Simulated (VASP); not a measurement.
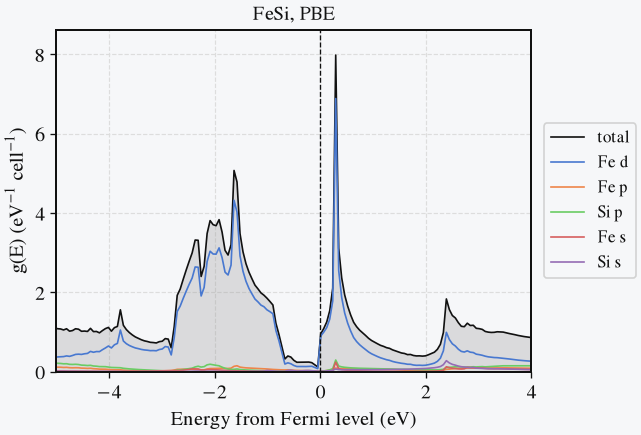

Density of states. Energies are counted from the Fermi level. The partial curves are projected inside the PAW spheres; the rest of the total lies in parts that aren't drawn and between the spheres.

Calculation on CsCl-type FeSi, space group Pm-3m, 2 atoms in the cell; cubic a = 2.759 Å.

Level of theory: PBE, VASP PAW PBE potentials, release 64 (Fe, Si), no spin polarisation, no spin-orbit coupling, 16×16×16 k mesh in the self-consistent step, 520 eV cutoff, Gaussian smearing of 0.05 eV; code VASP 6.6.1.

Question: Metal or insulator, and how many states lie at the Fermi level?

Answer: It is a metal. The density of states is about 0.66 per eV and cell at the Fermi level (mean within 0.1 eV) and changes fast nearby: within 0.3 eV it runs from 0.12 to 8 per eV and cell.

Question: Where is the tallest peak in the window, and which states make it?

Answer: The tallest peak in the window is at 0.3 eV; by projected weight it is Fe d (89 %).

The density of states was taken on a 24×24×24 mesh with the tetrahedron method. The cell was built by a generator and needn't be a form met in nature. The cell was built from a pattern and not relaxed, so its bond lengths can be off.

The VASP run behind this (2 atoms in its input) took 2.5 min (wall time) on one MPI rank of AMD EPYC 7R43 (Zen 3). The command was `mpirun -np 1 vasp_std > vasp.out`. The host was shared, so the time is rough.
